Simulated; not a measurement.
C3NiO3

```xyz
7

C     0.3103   -1.3001    0.4789
C    -1.4312    0.3577   -1.4621
C     0.6273    1.7711    0.3581
Ni   -0.1646    0.2762   -0.2085
O     0.6139   -2.3073    0.9183
O    -2.2407    0.4100   -2.2633
O     1.1334    2.7263    0.7204
```

Geometry: PBE0-D4/def2-SVP.

These are results of isolated molecule in a Gaussian basis; Kohn-Sham density functional theory, functional PBE0, not measurements.

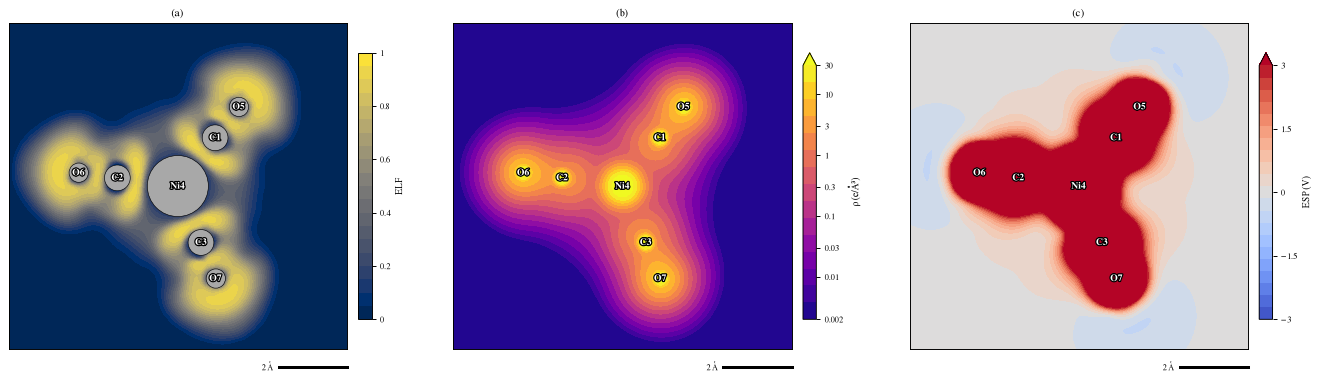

Figure 1. (a) ELF; (b) electron density; (c) electrostatic potential on the molecular plane. Grey discs cover the atomic cores in the ELF map.

### What does the map show?

Atoms in the plane: C, Ni and O.
C–O (1.14 Å): the density is about 4 e/Å³ at the midpoint; the ELF peaks at about 0.85 between the atoms (a multiple bond).
C–Ni (1.78 Å): ρ is about 0.97 e/Å³ halfway; the ELF peaks at about 0.90 in the valence shell of C, 0.6 Å from its nucleus, and is about 0.25 at the midpoint.
The ELF also peaks beside O7, O6 and O5, away from the bonds: lone-pair regions.
In this plane, outside the dense part of the molecule, the potential is most negative (−0.5 V) near O5, O6 and O7.

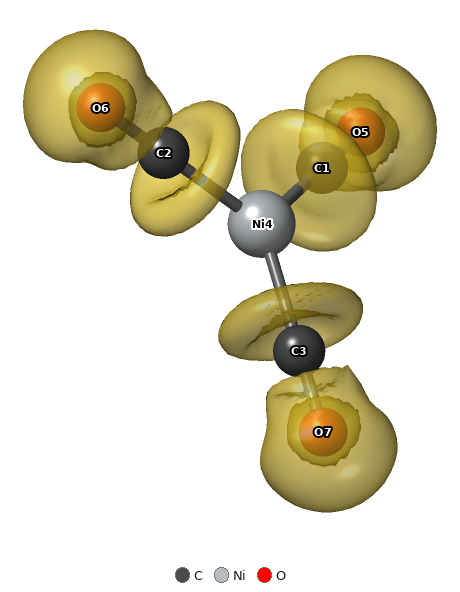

Figure 2. Isosurface of the ELF at 0.75 (yellow), seen at an oblique angle. Only the valence region is drawn (cores and ρ < 0.01 e/Å³ removed).

### What do the ELF domains correspond to?

At this value the surface marks out three lobes of the valence shell of C pointing towards Ni (polar bonds) and three regions on O in which the atom's valence shell and bonds are merged.

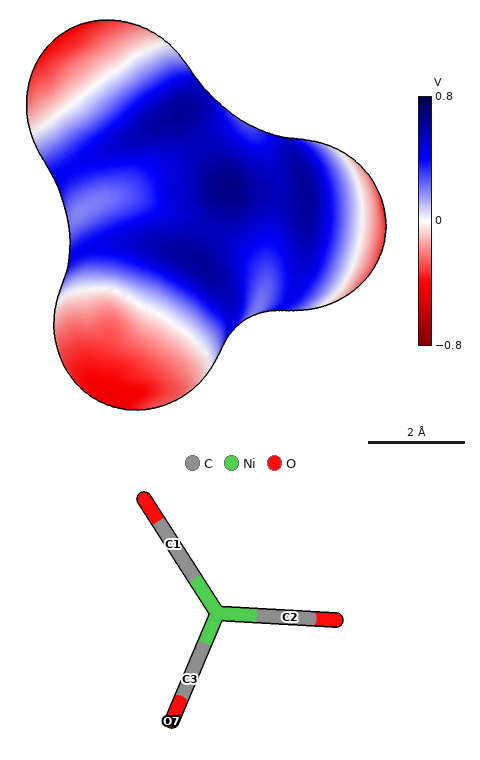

Figure 3. The molecular electrostatic potential painted on the density surface at 0.001 e/bohr³, seen at a tilt; the colour scale runs from red (negative) to blue (positive). The bare structure is drawn below in the same view.

### Where is the surface potential most negative and most positive?

The most negative region (about −0.4 V, or −9 kcal/mol for a unit charge) lies over O5, O6 and O7, the most positive (about +0.7 V, or +16 kcal/mol for a unit charge) over C1, C2, C3 and Ni4.

### What dipole moment does the calculation give?

Its dipole moment is zero.

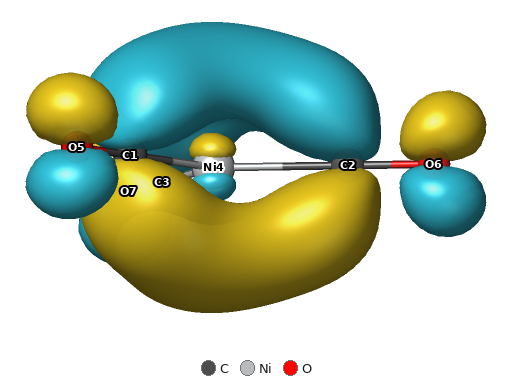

Figure 4. The LUMO at ±0.1 Å⁻³ᐟ² (yellow and cyan are the two phases), seen from one side.

### What is the character of this orbital?

It lies mainly on C1 (about 20 %), C2 (about 20 %), C3 (about 20 %), Ni4 (about 15 %), O5 (about 10 %), O6 (about 10 %) and O7 (about 10 %); it changes sign across the molecular plane (π type); π-bonding across C1–Ni4, C2–Ni4 and C3–Ni4; π-antibonding (a node) across C1–O5, C2–O6 and C3–O7. Its energy is −2.84 eV.

Run time: the run behind this (7 atoms in its input) needed 4.2 s (wall time) on 2 threads of Intel Xeon 6975P-C (Granite Rapids). Command: `dft run input.yaml --threads 2 --pin off --max-ram 5220MiB --events-out events.jsonl --progress --plain --runs-dir runs`. The host was shared, and the program was a development build.
